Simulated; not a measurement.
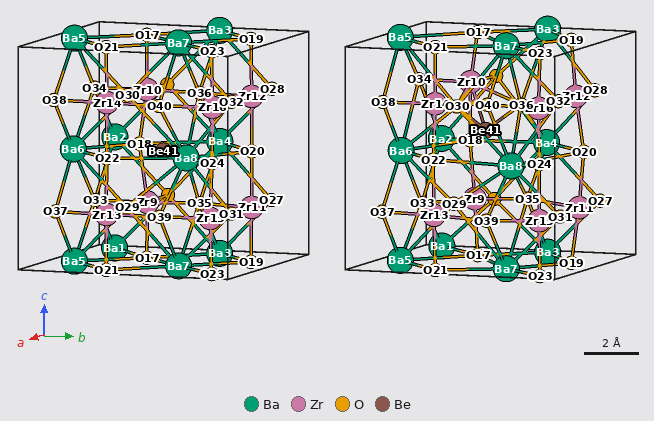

Two geometries of a defect cell of composition Ba$_{8}$Zr$_{8}$O$_{24}$Be, drawn at one scale. One is the start of a relaxation, the other its converged end. A ball-and-stick model of the cell of the calculation (origin shifted), seen slightly off an axis.

Theory: DFT, PBEsol, PAW, plane waves. (plane-wave cutoff 420 eV; k-point mesh 1 × 1 × 1; mesh shifted by (0.25, 0.25, 0.25); collinear spin; atoms relaxed in a fixed cell; force threshold 0.03 eV/Å; at most 80 steps)

Question: Which of the two is the end point?

Answer: The right one is the relaxed one. The atoms of the start lie slightly off their symmetric places, so part of the fall in energy undoes that. The atom that moves furthest is the Be atom (0.81 Å along [−1 −1 3]). By element the largest moves are Be 0.81 Å, O 0.49 Å, Ba 0.40 Å, Zr 0.39 Å. The cell stays as it was. Among the contacts that change: Be–O 2.625 → 1.638 Å, Be–O 2.562 → 1.633 Å, Be–O 2.235 → 1.588 Å, Ba–O 2.958 → 3.431 Å. New bonds form, among them: Be–O (2.56 → 1.63 Å), Be–O (2.62 → 1.64 Å). Bond angles that change, for instance: O–Zr–O 104.6° → 73.1°, O–Zr–O 102.2° → 72.5°, Zr–O–Zr 178.6° → 149.2°. The energy falls by 5.711 eV per cell of the calculation in 15 geometry steps. Largest force component: 3.6 eV/Å at the start, 0.024 eV/Å at the end. The program noted that the starting moments weren't kept. Cost: 2.9 min on 7 threads of Arm Neoverse-V2, peak memory 1.8 GiB.

Limits of the set-up: the periodic images lie only 8.4 Å apart, so the values are limited by the cell's size.
